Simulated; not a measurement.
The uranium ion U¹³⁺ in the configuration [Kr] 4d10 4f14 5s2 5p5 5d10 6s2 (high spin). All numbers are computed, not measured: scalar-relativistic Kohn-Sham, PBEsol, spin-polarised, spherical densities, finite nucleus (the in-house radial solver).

Wanted: the radial spin density.

The curve integrates to 1 unpaired electron, held by 5p (+1). Its largest value, 2.05 electrons/bohr, lies near r = 0.70 bohr. Regions of the opposite sign are negligible.

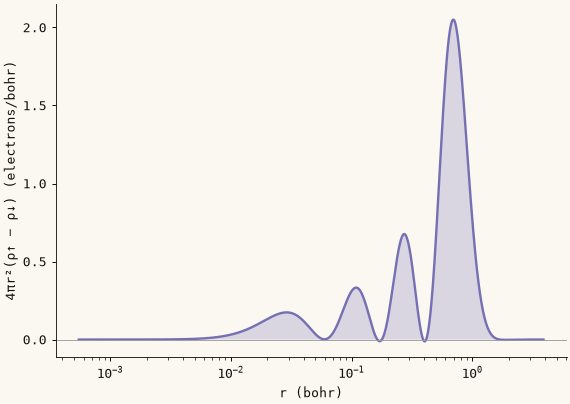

Timing: the run behind this needed 0.31 s (wall time) on one thread (processor not recorded).
